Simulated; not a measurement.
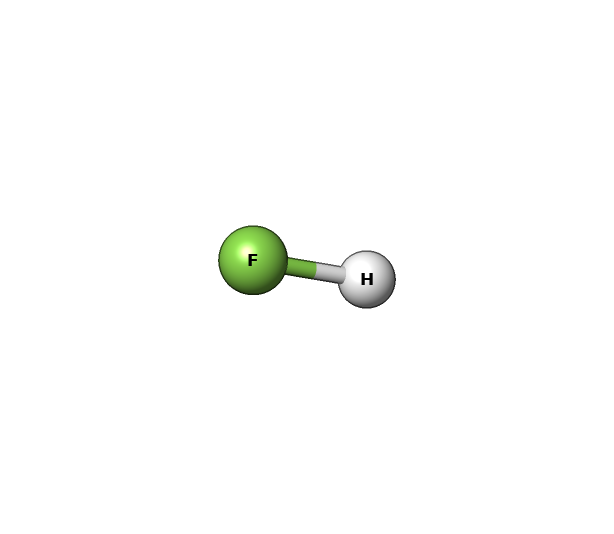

Rendered structure (ball-and-stick style).

The geometry was computed by an optimisation with PBE0-D4/def2-TZVP.

Describe the molecule.

Formula HF. The point group is C∞v.

Cost: the PBE0-D4/def2-TZVP relaxation behind this (2 atoms in its input) needed 1.4 s (wall time) on 4 threads of Intel Xeon at 2.5 GHz. The host was shared with other jobs. The program was a development build.
